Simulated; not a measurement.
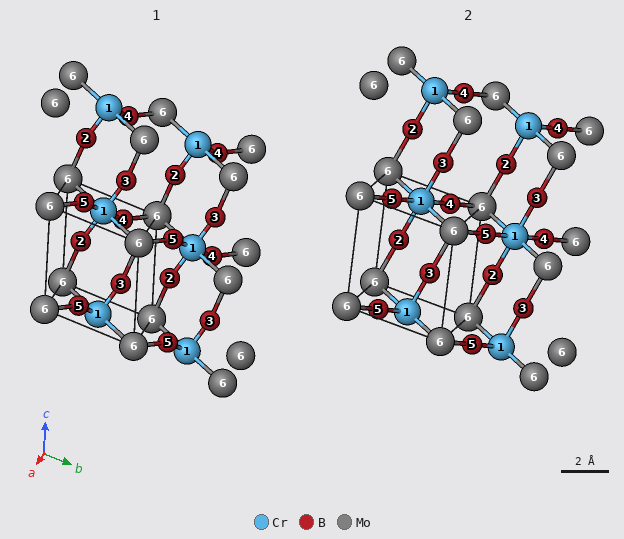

Two geometries of crystalline CrB4Mo (a generated structure, set up in I4/m) (coarse preliminary run), drawn at one scale. One is the start of a relaxation, the other its converged end. A ball-and-stick model of the cell of the calculation, repeated 1 × 2 × 2 with one cell outlined, seen slightly off an axis.

All numbers below come from DFT PBE, scalar-relativistic, plane waves, PAW. Settings: plane-wave cutoff 420 eV; k-point mesh 6 × 6 × 6; occupations gaussian; smearing width 0.1 eV; collinear spin; cell and atoms relaxed; force threshold 0.04 eV/Å; at most 70 steps.

Which of the two is the end point?

Answer. Structure 2 is the relaxed one. The largest moves relative to the cell, 0.43 Å, are those of B2, B3, B4 and B5. B3 goes along [3 −1 2]. Mo and Cr stay in place. The volume changes by +19.7 %, with a = b = c 4.417 → 4.760 Å (+7.8 %), α 107.5° → 102.8°, β 107.5° → 102.8°, γ 113.5° → 123.8°. Some distances before and after: B2–B4 2.321 → 2.836 Å, Cr1–B2 1.641 → 2.005 Å, B2–B3 2.562 → 2.251 Å, Cr1–Mo6 2.421 → 2.243 Å. Bond angles that change, for instance: Cr1–B3–Mo6 158.7° → 180.0°. The space group (tolerance 0.01 Å) goes from I4/m (No. 87) to I4/mmm (No. 139). The energy falls by 886 meV per atom in 6 accepted moves (8 points after the start). Largest force component: 4.7 eV/Å at the start, 0.0077 eV/Å at the end. The pressure goes from 44.71 to 0.06 GPa. The SCF was repeated twice at an unchanged geometry on a basis and grid sized afresh for the cell, which shifted the energy by 10.8 meV per atom at most. The program noted that the starting moments weren't kept. The run may lie on a higher electronic state than the lowest, so the end point isn't shown to be the ground-state structure.

Run time: the PBE cell relaxation behind this (6 atoms in its input) took 3.2 min on one thread of AMD EPYC (Zen 3), with a peak memory of 0.49 GiB. The command was `dft run input.yaml --threads 1 --pin off --max-ram 2560MiB --backend cpu --events-out ev --progress --plain --runs-dir out`. The host was shared with other jobs. The program was a development build.
